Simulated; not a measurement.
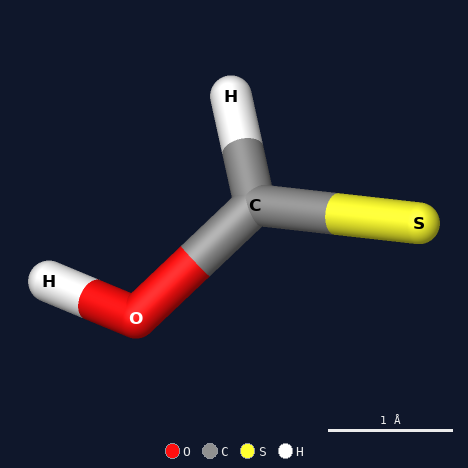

The picture shows the input geometry.

The calculation was set up as follows.

```yaml
crystal:
  periodic: [false, false, false]
  atoms:
    - {symbol: O, position_ang: [-0.958142, -0.274054, 0.089890]}
    - {symbol: C, position_ang: [0.348212, -0.015020, 0.084096]}
    - {symbol: S, position_ang: [1.379182, -0.593167, 1.170248]}
    - {symbol: H, position_ang: [-1.386808, 0.173111, -0.649921]}
    - {symbol: H, position_ang: [0.667456, 0.635529, -0.735813]}
basis:
  gaussian: {orbitals: def2-SVP}
magnetization: {spin_polarized: true, initial_magnetization: 0}
hamiltonian: {xc: {name: revPBE}, dispersion: d4}
md: {timestep: 1 fs, n_steps: 50, ensemble: nvt_nose_hoover, temperature: 1000, initial_velocities: maxwell_boltzmann, seed: 971}
```

It was started with:

```sh
dft run in.yaml --threads 2 --pin off --events-out ev --progress --plain --max-ram 4352MiB
```

What the program printed (its end):

```
mean field -13942.54065258 eV, -512.3789183887 hartree, gradient 2.6e-5 eV, S^2 0.000000; 1 other end points of the search recorded, 0 dependent functions left out
the calculation of the forces begins
reference -13942.54067811 eV, -512.3789193272 hartree; 16, 16 occupied and 40, 40 virtual orbitals, 622 factors
md step    50: t =    50.00 fs  T =   426.2 K  F+E_penalty+E_count = -13942.79209904 eV  E_kin = 0.165291 eV  conserved = -13942.65253238 eV  (30 SCF iters, 5 dispersion substeps)
Total energy: -13942.79212458 eV, -512.3881598143 hartree
Atom 0 at    -0.908678    -0.282458     0.148659 Å, force    -1.847520    -0.017000    -1.906411 eV/Å
Atom 1 at     0.374585     0.022793     0.029407 Å, force     0.948199     1.276028     0.036428 eV/Å
Atom 2 at     1.343093    -0.600173     1.164255 Å, force     1.302253    -0.050734     0.311357 eV/Å
Atom 3 at    -1.364248    -0.137624    -0.733495 Å, force     0.180586     0.168904     0.813817 eV/Å
Atom 4 at     0.693390     0.851909    -0.742750 Å, force    -0.583518    -1.377198     0.744809 eV/Å
Dipole moment:    -0.382747     0.253651    -0.596141 e Å
```

The calculation finished and met its thresholds.

Timing: the run behind this (5 atoms in its input) took 47 s on 2 threads of Intel Xeon Platinum 8259CL. The host was shared, so the time is rough. The program was a development build.
